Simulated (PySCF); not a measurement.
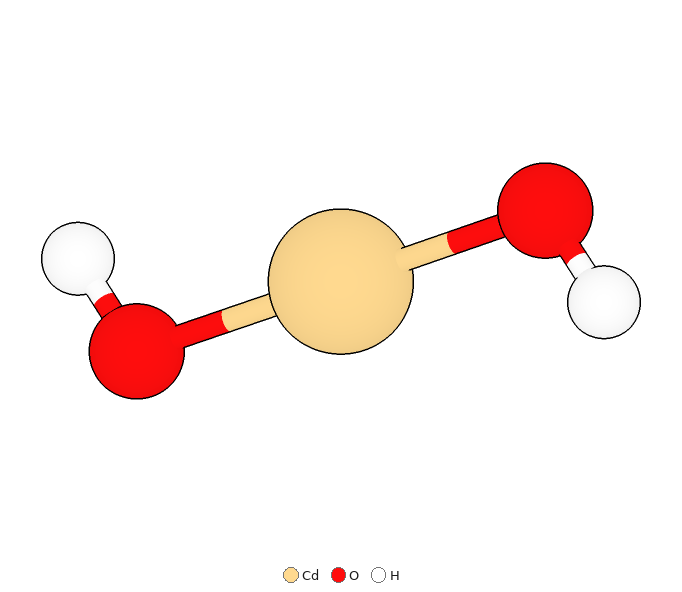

Computed geometry: PBE0-D3(BJ)/def2-SVP optimisation. No frequency run is at hand to confirm it as a minimum. Method: CAM-B3LYP/def2-SVPD, gas phase, core potentials on Cd (PySCF 2.14.0). Excitations: vertical, linear response.

What does the calculation give?

The species is CdH₂O₂ (`[OH][Cd][OH]`).
- dipole moment: 0.05 D
- HOMO energy (Kohn–Sham orbital): −9.54 eV
- LUMO energy (Kohn–Sham orbital): −0.74 eV
- HOMO–LUMO gap: 8.80 eV
- mean static polarisability: 37.5 bohr³
- lowest vertical singlet excitation: 5.02 eV
- its oscillator strength: 0.000
- brightest of the 10 lowest singlets: 7.41 eV
- its oscillator strength: 0.16

The TDDFT CAM-B3LYP/def2-SVPD run behind this (5 atoms in its input) took 48 s on one thread (processor not recorded).
